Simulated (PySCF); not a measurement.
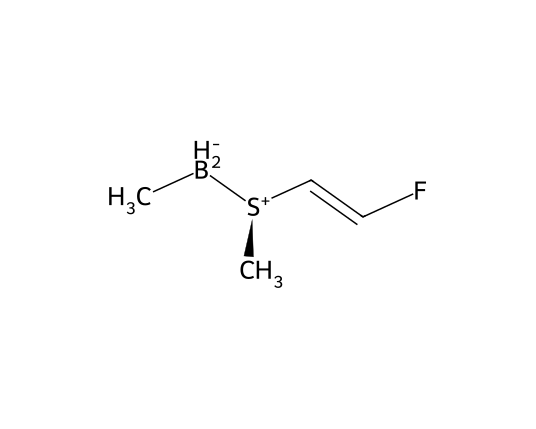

The computed structure is the end point of a GFN2-xTB optimisation. No frequency run is at hand to confirm it as a minimum. Level of theory: CAM-B3LYP/def2-SVPD, gas phase (PySCF 2.14.0). Excitations: vertical, linear response.

> Give the HOMO energy (Kohn–Sham orbital) at this level.

−8.85 eV.

> Give the dipole moment at this level.

3.72 D.

> What is the brightest of the 8 lowest singlets?

6.45 eV.

> Estimate the LUMO energy (Kohn–Sham orbital).

0.40 eV.

The geometry is semi-empirical. Around B such bond lengths and angles can be off by a tenth of an ångström or more and by several degrees, and values that hang on the shape move with them.

The TDDFT CAM-B3LYP/def2-SVPD run behind this (17 atoms in its input) took 2.8 min on one thread of Intel Xeon at 2.5 GHz, with a peak memory of 1.1 GiB. The host was shared with other jobs.
